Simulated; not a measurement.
## The H-GaN-H chair bilayer (AA) under a gate

How does the H-GaN-H chair bilayer (AA) take up charge from its gate?

Calculated with an electronic-structure code; plane-wave DFT, PBE-D3(BJ), built-in PAW.

## 1. Starting point

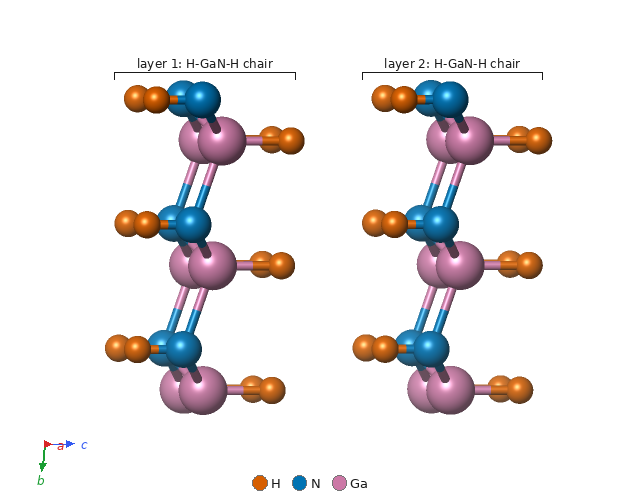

The cell as given, from the side, with the c axis across the page (hydrogen orange, nitrogen blue, gallium pink). 2×3×1 cells are drawn.

The cell holds 8 atoms: 4 H, 2 N and 2 Ga. Its edges and angles: a = 3.184 Å, b = 3.184 Å, c = 48.387 Å, α = 90.0°, β = 90.0°, γ = 120.0°. Regions: layer 1: H-GaN-H chair, 4 atoms (2 H, 1 N and 1 Ga); layer 2: H-GaN-H chair, 4 atoms (2 H, 1 N and 1 Ga). Vacuum lies along c.

## 2. Relaxation

The starting cell is a guess, so the in-plane lattice and the atoms are relaxed first, with the slab cut off from its images along the normal.

Contents of input.yaml:

```yaml
crystal:
  lattice:
    - [3.1845, 0.0, 0.0]
    - [-1.59225, 2.7578578984, 0.0]
    - [0.0, 0.0, 48.3866666667]
  atoms:
    - { symbol: H, position: [0.6666666667, 0.3333333333, 0.4102369799] }
    - { symbol: "N", position: [0.6666666667, 0.3333333333, 0.4313171673] }
    - { symbol: Ga, position: [0.3333333333, 0.6666666667, 0.444612841] }
    - { symbol: H, position: [0.3333333333, 0.6666666667, 0.4762331221] }
    - { symbol: H, position: [0.6666666667, 0.3333333333, 0.5237668779] }
    - { symbol: "N", position: [0.6666666667, 0.3333333333, 0.5448470653] }
    - { symbol: Ga, position: [0.3333333333, 0.6666666667, 0.558142739] }
    - { symbol: H, position: [0.3333333333, 0.6666666667, 0.5897630201] }
  periodic: [true, true, false]
kpoints:
  mp_grid: { grid: [12, 12, 1] }
hamiltonian:
  xc: pbe
  dispersion: d3bj
scf:
  occupations: { method: fermi_dirac, width: 0.05 }
  convergence: { dr2_threshold: 1.0e-09 }
relax:
  f_tol: 0.004
  max_steps: 90
  cell: {}
output:
  write_potential: true
  write_density: true
  volumetric_format: npy
```

The run is started by

```
$ dft run input.yaml --threads 4 --pin off --max-ram 12288MiB --backend cpu --events-out ev --progress --plain --runs-dir out
```

Numbers of over 12 decimals in the logs are rounded to 6 here.

The log of the run:

```text
Warning: relax.cell: scf.convergence.dr2_threshold = 1e-9 eV is looser than the 2.29100643825e-10 eV advised for a relaxation that steers and ends on the stress (1e-10 eV for each atom of the cell: 8, times the square of relax.cell.stress_2d_tol = 0.05 N/m over 18.7 Å (the atoms' height at the walk's start and 5 Å past either face), 2.676e-2 GPa, over a crystal's default 0.05). What an SCF threshold leaves in a stress goes as its square root, and in the free energy as the threshold itself, and one threshold admits the most on a small cell: [figures from the program's tests cut] Set scf.convergence.dr2_threshold to 2.29100643825e-10 eV or tighter. [rest of the remark cut]
Engine: dft, aarch64-unknown-linux-gnu
Pseudopotentials: kind: paw
Pseudopotential: H, paw, valence charge 1, recommended cutoff 420 eV (normal), H.paw
Pseudopotential: N, paw, valence charge 5, recommended cutoff 420 eV (normal), N.paw
Pseudopotential: Ga, paw, valence charge 13, recommended cutoff 420 eV (normal), Ga.paw
Functional definition: PBE
  parameter kappa = 0.804
  parameter beta = 0.066725
  exchange = pbe_x(kappa = kappa, mu = beta*pi^2/3)
  correlation = pbe_c(beta = beta)
Crystal: 8 atoms, lattice volume = 424.951 Å³
Basis set: ecut = 420 eV, 8381 PW (Γ), exchange–correlation on 48×48×648 points (8 copies of the dense FFT grid, shifted against one another)
Bands: 28, of which v1, the nominal top of the filled ones, is band 20 counted from 1 (19 counted from 0)
Symmetry: 6 space group operations
Space group: P3m1 (ITA 156), of the structure as read, at distance tolerance 7.5e-5 Å
k-points: 19 of 144 (time reversal used)
Non-local potential: H, projectors of the file, l = 0: 2, l = 1: 1
Non-local potential: N, projectors of the file, l = 0: 2, l = 1: 2, l = 2: 1
Non-local potential: Ga, projectors of the file, l = 0: 2, l = 1: 2, l = 2: 3, l = 3: 1
PAW form: soft (Blöchl's): semilocal exchange-correlation on the pseudo side does not see the compensation charge
PAW one-centre angular grid: H, 110 points (default); XC on 64 Gauss nodes
PAW one-centre angular grid: N, 110 points (default); XC on 64 Gauss nodes
PAW one-centre angular grid: Ga, 590 points (default); XC on 64 Gauss nodes
Initial density: superposition of atomic densities (neutral atoms: chi_scale 0, normalization atom), corrected by the library's trained network
Initial wavefunctions: pseudopotential atomic-orbital guess
Functional: x = pbe(κ = 0.804, μ = 0.219515), c = pbe(β = 0.066725)
SCF iter   1: F=—  HF=-8399.870360 eV  |F-HF|=—  |Δ(HF+E_count)|=         —  Δρ=1.46e-3  dr2=1.79e-1  ethr=1.77e-3  ⟨swp⟩=11.4  Hψ=3626  notcnv=0  defer=18
preconditioner: auto → Resta (q_TF=auto, 1.840 Å⁻¹)  ε∞=1.5  [insulator: Δε(μ)=1.717 eV  Ē_g=15.532 eV  σ=0.050 eV  W_gap=1.00  n_scr=28 (ndim 8)  ℏωp=11.4 eV  f_vac=0.773  D(μ)=0.00/eV (n_scr^D=0)  ε∞_Penn≈1.5  vacuum switching on, ρ_ref=1.7e-2 e/Å³]
SCF iter   2: F=—  HF=-8399.836375 eV  |F-HF|=—  |Δ(HF+E_count)|=   3.40e-2  Δρ=2.89e-3  dr2=7.68e-1  ethr=4.48e-4  ⟨swp⟩=4.6  Hψ=1024  notcnv=0  defer=41  recentre
preconditioner: auto → LDOS  [metal: Δε(μ)=0.148 eV  Ē_g=14.602 eV  σ=0.050 eV  W_gap=0.48  n_scr=28 (ndim 8)  ℏωp=11.4 eV  f_vac=0.774  D(μ)=1.63/eV (n_scr^D=12)  β→1.0]
SCF iter   3: F=—  HF=-8399.846877 eV  |F-HF|=—  |Δ(HF+E_count)|=   1.05e-2  Δρ=9.60e-4  dr2=1.20e-1  ethr=4.48e-4  ⟨swp⟩=4.1  Hψ=994  notcnv=0  defer=42
SCF iter   4: F=—  HF=-8399.819720 eV  |F-HF|=—  |Δ(HF+E_count)|=   2.72e-2  Δρ=6.96e-4  dr2=5.22e-2  ethr=3.00e-4  ⟨swp⟩=3.8  Hψ=895  notcnv=0  defer=41
SCF iter   5: F=—  HF=-8399.810774 eV  |F-HF|=—  |Δ(HF+E_count)|=   8.95e-3  Δρ=6.98e-4  dr2=3.94e-2  ethr=1.31e-4  ⟨swp⟩=4.6  Hψ=814  notcnv=0  defer=41
SCF iter   6: F=—  HF=-8399.809783 eV  |F-HF|=—  |Δ(HF+E_count)|=   9.90e-4  Δρ=2.93e-4  dr2=8.25e-3  ethr=9.86e-5  ⟨swp⟩=2.5  Hψ=782  notcnv=0  defer=42
SCF iter   7: F=—  HF=-8399.809384 eV  |F-HF|=—  |Δ(HF+E_count)|=   4.00e-4  Δρ=2.01e-4  dr2=4.93e-3  ethr=2.06e-5  ⟨swp⟩=1.9  Hψ=664  notcnv=0  defer=42
SCF iter   8: F=—  HF=-8399.809126 eV  |F-HF|=—  |Δ(HF+E_count)|=   2.58e-4  Δρ=1.15e-4  dr2=1.98e-3  ethr=1.23e-5  ⟨swp⟩=1.9  Hψ=537  notcnv=0  defer=42
SCF iter   9: F=—  HF=-8399.808989 eV  |F-HF|=—  |Δ(HF+E_count)|=   1.37e-4  Δρ=3.80e-5  dr2=1.30e-4  ethr=4.94e-6  ⟨swp⟩=1.4  Hψ=499  notcnv=0  defer=42
SCF iter  10: F=—  HF=-8399.808981 eV  |F-HF|=—  |Δ(HF+E_count)|=   7.46e-6  Δρ=1.44e-5  dr2=1.27e-5  ethr=3.25e-7  ⟨swp⟩=2.0  Hψ=553  notcnv=0  defer=42
SCF iter  11: F=—  HF=-8399.808991 eV  |F-HF|=—  |Δ(HF+E_count)|=   9.65e-6  Δρ=5.57e-5  dr2=3.36e-4  ethr=3.17e-8  ⟨swp⟩=3.0  Hψ=840  notcnv=0  defer=42
SCF iter  12: F=—  HF=-8399.808969 eV  |F-HF|=—  |Δ(HF+E_count)|=   2.20e-5  Δρ=3.81e-6  dr2=3.71e-7  ethr=3.17e-8  ⟨swp⟩=2.7  Hψ=721  notcnv=0  defer=42
SCF iter  13: F=—  HF=-8399.808973 eV  |F-HF|=—  |Δ(HF+E_count)|=   3.73e-6  Δρ=1.68e-6  dr2=1.78e-7  ethr=9.27e-10  ⟨swp⟩=2.7  Hψ=893  notcnv=0  defer=42
SCF iter  14: F=—  HF=-8399.808973 eV  |F-HF|=—  |Δ(HF+E_count)|=   4.72e-9  Δρ=5.92e-7  dr2=3.60e-8  ethr=4.46e-10  ⟨swp⟩=1.3  Hψ=501  notcnv=0  defer=42
SCF iter  15: F=—  HF=-8399.808973 eV  |F-HF|=—  |Δ(HF+E_count)|=   5.76e-9  Δρ=3.58e-7  dr2=3.47e-9  ethr=9.01e-11  ⟨swp⟩=1.6  Hψ=545  notcnv=0  defer=42
SCF iter  16: F=-8399.808973 eV  HF=-8399.808973 eV  |F-HF|=3.49e-10  |Δ(HF+E_count)|=  2.91e-10  Δρ=2.01e-7  dr2=6.23e-10  ethr=2.50e-12  ⟨swp⟩=9.9  Hψ=3425  notcnv=0
SCF 1 converged in 16 iterations: F = -8399.808973 eV  dr2 = 6.23e-10
  greatest PAW one-centre occupation: 0.995 electrons in one spin orbital (limit 2), on the Ga atom at site 2 (counted from 0), in its partial waves of l = 2
relax step   1: F+E_penalty+E_count = -8399.80897272 eV  Δ(F+E_penalty+E_count) = +0.000e0 eV  max|allowed force component| = 9.484e-1 eV/Å  Δτ_max = 0.0000 Å  P = +4.069 N/m  Ω = 424.951 Å³  fix = [c, alpha, beta]  reactions: c +0.000 N/m  (16 SCF iters, accepted)
Crystal: 8 atoms, lattice volume = 422.469 Å³
Basis set: ecut = 420 eV, 8273 PW (Γ), exchange–correlation on 48×48×648 points (8 copies of the dense FFT grid, shifted against one another)
Initial density: handed on by an earlier stage of this run
Initial wavefunctions: those handed on with the density
iter 1 solved again at ethr=1.62e-3 eV; its pass at ethr=3.10e-3 eV (dr2=6.47e-1 eV) is discarded
SCF iter   1: F=—  HF=-8400.081028 eV  |F-HF|=—  |Δ(HF+E_count)|=         —  Δρ=1.57e-2  dr2=6.85e-1  ethr=1.62e-3  ⟨swp⟩=2.1  Hψ=4083  notcnv=0
[...]
relax step   7: F+E_penalty+E_count = -8399.95642777 eV  Δ(F+E_penalty+E_count) = -2.943e-3 eV  max|allowed force component| = 1.405e-3 eV/Å  Δτ_max = 0.0000 Å  P = +0.052 N/m  Ω = 430.412 Å³  fix = [c, alpha, beta]  reactions: c +0.000 N/m  stress off target by 5.16e-2 N/m on what of the cell is left free  SCF on the basis re-selected at this cell (its energy is not comparable with the rows above)  (12 SCF iters)
[...]
relax step   8: F+E_penalty+E_count = -8399.95633473 eV  Δ(F+E_penalty+E_count) = +9.305e-5 eV  max|allowed force component| = 1.249e-3 eV/Å  Δτ_max = 0.0014 Å  P = +0.006 N/m  Ω = 430.617 Å³  energy of the carried Pulay correction = -1.006e-4 eV  fix = [c, alpha, beta]  reactions: c +0.000 N/m  (8 SCF iters, accepted)
iter 1 solved again at ethr=4.88e-7 eV; its pass at ethr=3.10e-3 eV (dr2=1.95e-4 eV) is discarded
SCF iter   1: F=—  HF=-8399.955265 eV  |F-HF|=—  |Δ(HF+E_count)|=         —  Δρ=4.49e-5  dr2=3.64e-5  ethr=4.88e-7  ⟨swp⟩=5.1  Hψ=5959  notcnv=0
preconditioner: auto → LDOS  [metal: Δε(μ)=0.094 eV  Ē_g=14.656 eV  σ=0.050 eV  W_gap=0.40  n_scr=28 (ndim 8)  ℏωp=11.3 eV  f_vac=0.787  D(μ)=0.21/eV (n_scr^D=4)  β→1.0]
SCF iter   2: F=—  HF=-8399.956447 eV  |F-HF|=—  |Δ(HF+E_count)|=   1.18e-3  Δρ=2.40e-5  dr2=2.96e-5  ethr=9.10e-8  ⟨swp⟩=2.9  Hψ=833  notcnv=0
SCF iter   3: F=—  HF=-8399.956383 eV  |F-HF|=—  |Δ(HF+E_count)|=   6.36e-5  Δρ=7.80e-6  dr2=3.03e-6  ethr=7.40e-8  ⟨swp⟩=2.1  Hψ=655  notcnv=0  defer=4
SCF iter   4: F=—  HF=-8399.956424 eV  |F-HF|=—  |Δ(HF+E_count)|=   4.09e-5  Δρ=5.62e-6  dr2=2.48e-6  ethr=7.58e-9  ⟨swp⟩=1.8  Hψ=596  notcnv=0  defer=4
SCF iter   5: F=—  HF=-8399.956428 eV  |F-HF|=—  |Δ(HF+E_count)|=   3.73e-6  Δρ=4.28e-6  dr2=1.27e-6  ethr=6.19e-9  ⟨swp⟩=1.1  Hψ=530  notcnv=0  defer=4
SCF iter   6: F=—  HF=-8399.956433 eV  |F-HF|=—  |Δ(HF+E_count)|=   5.54e-6  Δρ=2.91e-6  dr2=5.16e-7  ethr=3.17e-9  ⟨swp⟩=1.4  Hψ=541  notcnv=0  defer=4
SCF iter   7: F=—  HF=-8399.956448 eV  |F-HF|=—  |Δ(HF+E_count)|=   1.47e-5  Δρ=4.40e-7  dr2=1.95e-9  ethr=1.29e-9  ⟨swp⟩=2.1  Hψ=598  notcnv=0  defer=4
SCF iter   8: F=—  HF=-8399.956448 eV  |F-HF|=—  |Δ(HF+E_count)|=   2.07e-7  Δρ=2.48e-7  dr2=6.33e-9  ethr=2.50e-12  ⟨swp⟩=18.8  Hψ=4752  notcnv=0
iter 9 met the thresholds in force, and the SCF goes on: an eigenvalue changes by 4.15 meV, over its tolerance of 1.10 meV (output.eigenvalues, Limitations)
SCF iter   9: F=-8399.956448 eV  HF=-8399.956448 eV  |F-HF|=3.12e-8  |Δ(HF+E_count)|=   3.50e-7  Δρ=1.11e-7  dr2=1.57e-10  ethr=2.50e-12  ⟨swp⟩=12.2  Hψ=3912  notcnv=0
iter 10 met the thresholds in force, and the SCF goes on: an eigenvalue changes by 2.41 meV, over its tolerance of 1.04 meV (output.eigenvalues, Limitations)
SCF iter  10: F=-8399.956448 eV  HF=-8399.956448 eV  |F-HF|=1.51e-8  |Δ(HF+E_count)|=   1.61e-8  Δρ=2.82e-8  dr2=1.82e-11  ethr=1.00e-12  ⟨swp⟩=8.5  Hψ=3326  notcnv=0
Mixer restart at iter 10: flushing history
SCF iter  11: F=-8399.956448 eV  HF=-8399.956448 eV  |F-HF|=2.80e-10  |Δ(HF+E_count)|=   1.53e-8  Δρ=5.30e-8  dr2=2.61e-10  ethr=1.00e-12  ⟨swp⟩=9.6  Hψ=3247  notcnv=0
SCF 9 converged in 11 iterations: F = -8399.956448 eV  dr2 = 2.61e-10
relax step   9: F+E_penalty+E_count = -8399.95644803 eV  Δ(F+E_penalty+E_count) = -1.133e-4 eV  max|allowed force component| = 1.250e-3 eV/Å  Δτ_max = 0.0000 Å  P = +0.007 N/m  Ω = 430.617 Å³  fix = [c, alpha, beta]  reactions: c +0.000 N/m  stress off target by 6.79e-3 N/m on what of the cell is left free  SCF on the basis re-selected at this cell (its energy is not comparable with the rows above)  (11 SCF iters)
basis re-selected at this cell: Δ(F+E_penalty+E_count) = -1.133e-4 eV, ΔP = +0.001 N/m vs the last step (what re-selecting the basis moved, of the pressure what is left beyond the Pulay correction that the steps carried, after the strain that the cell walked since its last selection, with what the two solves' SCF thresholds leave and, on support functions, any second-order correction that the steps lacked; it is no m [...]
WARN: The output density's exchange-correlation potential varies sharply where the density is thin. Do not read a vacuum level from v_tot or v_xc, or from such a field of the output density. On a cell that repeats whose density bears no net charge and no dipole along the vacuum's axis use v_es (v_loc + v_h of the components); under efield.dipole_correction with no amplitude use v_es + v_field, which holds any externa [...]
SCF converged after 11 iterations
an eigenvalue changed by more than its tolerance at an iteration that met the thresholds in force, so the SCF went on 2 times, its first undamped step at iteration 10: the last check found none over its tolerance
Free energy (F): -8399.956448 eV
Harris-Foulkes:  -8399.956448 eV  (|F-HF|=2.80e-10)
Internal energy: -8399.954683 eV  (E = F + TS)
E sigma→0 (E₀):  -8399.955565 eV
Entropy (-TS):   -0.001765 eV (-0.221 meV/atom)
Fermi energy:    -4.347007 eV
--- Per-component energies (eV) ---
  E_band       = -588.492246
  E_kinetic    = 547.770355
  E_local      = -155143.576534  (includes V_loc(G=0)·N_el)
  E_nonlocal   = 951.358213
  E_hartree    = 77119.872606
  E_xc         = -292.553178
  E_vxc        = -312.947754  (∫ρ·V_xc dr)
  E_paw        = -4239.065782  (= ΣΔE_a)
  E_vpaw       = -870.835758  (= ΣTr[D̂ρ^β])
  E_aug_tail   = -0.005005  (compensation charges beyond the density's cutoff)
  E_ewald      = 72656.971363
  E_disp       = -0.726720  (pairwise vdW)
  E_smearing   = -0.001765  (= −TS)
  E_closure    = 0.000000  (closes the sum)
  Σ components = -8399.956448   (vs F -8399.956448, Δ=0.00e0)
--- Forces (eV/Å), atoms counted from 1 ---
  atom   1  H      0.00000000    -0.00000000    -0.00095066
  atom   2  N      0.00000000    -0.00000000    -0.00025315
  atom   3  Ga     0.00000000    -0.00000000     0.00112973
  atom   4  H      0.00000000     0.00000000    -0.00007249
  atom   5  H     -0.00000000    -0.00000000    -0.00076966
  atom   6  N      0.00000000     0.00000000    -0.00052074
  atom   7  Ga     0.00000000    -0.00000000     0.00125078
  atom   8  H     -0.00000000     0.00000000     0.00019373
  max |Σ_I F_I| component: 7.55e-6 eV/Å
--- 2D stress c σ (N/m, compression-positive) ---
        0.006789      -0.000000      -0.000000
        0.000000       0.006789      -0.000000
       -0.000000      -0.000000       0.000000
  P = ½ c Tr σ = 0.0068 N/m
--- Band table (eV; the first three rows and the last of 19) ---
  k-point 0: bands = [... 16 lower, -7.3289, -6.0772, -4.4356, -4.4356, -4.3261, -3.1498, -2.7500, -2.2460, ... 4 higher]
  k-point 1: bands = [... 16 lower, -7.4225, -6.0543, -4.8574, -4.5292, -4.1085, -2.9724, -2.5620, -2.0605, ... 4 higher]
  k-point 2: bands = [... 16 lower, -7.6679, -6.2091, -5.5473, -4.7745, -3.6583, -2.5279, -2.0831, -1.5457, ... 4 higher]
  k-point 18: bands = [... 16 lower, -8.9645, -7.9565, -7.6849, -4.9679, -0.8897, -0.0676, 1.1661, 1.4293, ... 4 higher]
  the weakly bound empty levels are not read free of the cell's end (no_gap_told)
--- Relaxed structure (7 steps of the walk, 7 accepted, 2 SCFs on fresh bases) ---
  F+E_penalty+E_count = -8399.95644803 eV   max|allowed force component| = 1.250e-3 eV/Å   (the final SCF, on the basis selected at the relaxed cell)
  cell:  # Å, volume = 430.6168 Å³
    - [3.205659, 7.830416923637084e-19, 0]
    - [-1.602830, 2.776182, 0]
    - [0, 0, 48.3866666667]
  atoms:
    - { symbol: H, position: [0.666667, 0.333333, 0.416312] }
    - { symbol: N, position: [0.666667, 0.333333, 0.437486] }
    - { symbol: Ga, position: [0.333333, 0.666667, 0.452335] }
    - { symbol: H, position: [0.333333, 0.666667, 0.484357] }
    - { symbol: H, position: [0.666667, 0.333333, 0.515821] }
    - { symbol: N, position: [0.666667, 0.333333, 0.536979] }
    - { symbol: Ga, position: [0.333333, 0.666667, 0.551821] }
    - { symbol: H, position: [0.333333, 0.666667, 0.583809] }
```

It took 55 s on 4 threads of Arm Neoverse V2, shared host; peak memory 0.8 GiB; 3.5 min of CPU time.

Relaxation path:

```csv
step,energy less that of the first step (eV),largest force component (eV/Å),volume (Å³)
1,0.0000,0.9484,424.95
2,-0.1246,0.1528,422.47
3,-0.1436,0.0598,427.75
4,-0.1442,0.0176,430.63
5,-0.1444,0.0095,430.56
6,-0.1445,0.0012,430.41
7*,-0.1475,0.0014,430.41
8,-0.1474,0.0012,430.62
9*,-0.1475,0.0013,430.62
```

Relaxation steps marked * repeat the geometry before them on a plane-wave basis chosen anew for their cell, so energy and pressure can jump there.

The run keeps the 6 symmetry operations that it works with, so distortions that break them were not tested.

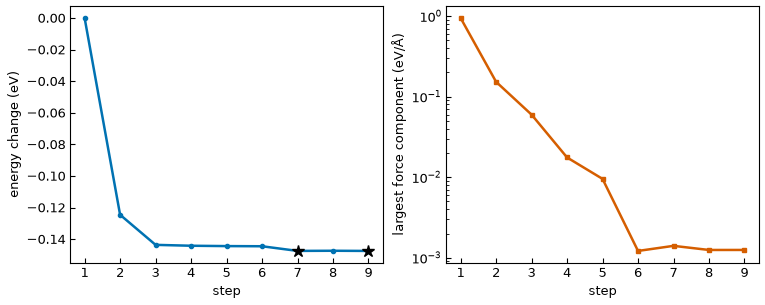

Energy and largest force along the relaxation. Stars mark steps on a basis chosen anew.

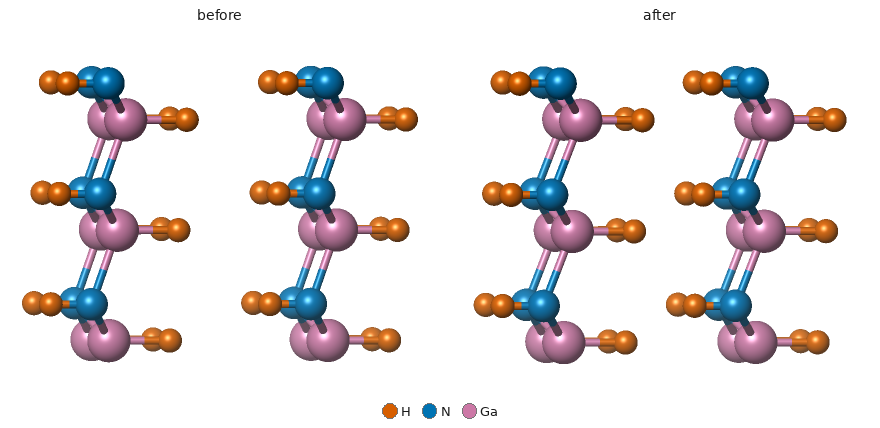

The structure before and after the relaxation, drawn at the same scale.

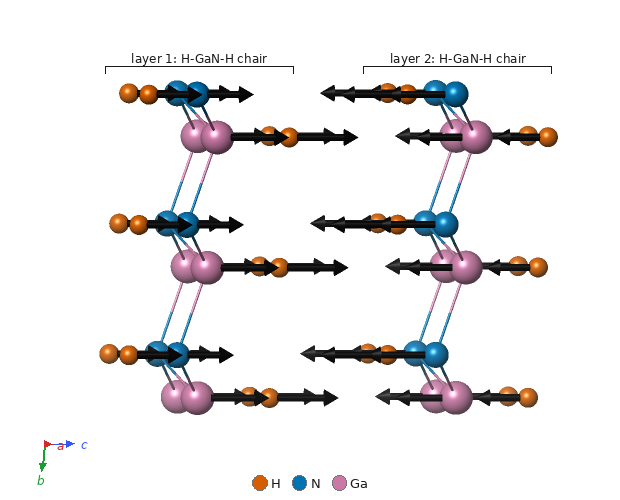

Displacements in the relaxation, exaggerated, measured against the changing cell; the longest in the cell stands for 0.39 Å. 2×3×1 cells are drawn.

```csv
cell as run,before,after,change
a (Å),3.184,3.206,+0.7 %
b (Å),3.184,3.206,+0.7 %
```

The atoms that moved most (Å, along periodic axes as changes of fractional coordinates times the final cell, across vacuum about the mean position):

```csv
atom,dx,dy,dz,length
H4,0.000,0.000,0.393,0.393
H5,0.000,0.000,-0.384,0.384
N6,0.000,0.000,-0.381,0.381
Ga3,0.000,0.000,0.374,0.374
Ga7,0.000,0.000,-0.306,0.306
N2,0.000,0.000,0.298,0.298
H1,0.000,0.000,0.294,0.294
H8,0.000,0.000,-0.288,0.288
```

The relaxed structure:

```cif
data_structure
_symmetry_space_group_name_H-M 'P 1'
_symmetry_Int_Tables_number 1
_cell_length_a 3.2057
_cell_length_b 3.2057
_cell_length_c 48.3867
_cell_angle_alpha 90.000
_cell_angle_beta 90.000
_cell_angle_gamma 120.000
_cell_volume 430.62
loop_
_atom_site_label
_atom_site_type_symbol
_atom_site_fract_x
_atom_site_fract_y
_atom_site_fract_z
_atom_site_occupancy
H1 H 0.66667 0.33333 0.41631 1
N2 N 0.66667 0.33333 0.43749 1
Ga3 Ga 0.33333 0.66667 0.45233 1
H4 H 0.33333 0.66667 0.48436 1
H5 H 0.66667 0.33333 0.51582 1
N6 N 0.66667 0.33333 0.53698 1
Ga7 Ga 0.33333 0.66667 0.55182 1
H8 H 0.33333 0.66667 0.58381 1
```

Numbers from this step:

```
energy at zero smearing : -8399.9556 eV
```

The lattice constant a goes from 3.184 to 3.206 Å.

[end of part 1 of 3]

[Logs are printed without paths, hosts, clocks, repeated set-up lines and the standing remarks that a program may print on its own settings, such as how far it seeks lower states.]

[Hosts, paths, dates, database ids (printed as entryN), source tags and the programs' standing remarks are cut or masked in the printed files.]

[Maps of the electrostatic potential energy from the program leave out the sawtooth potential of an applied field or a dipole correction, so their vacuum need not be flat; planar profiles and work functions include it.]
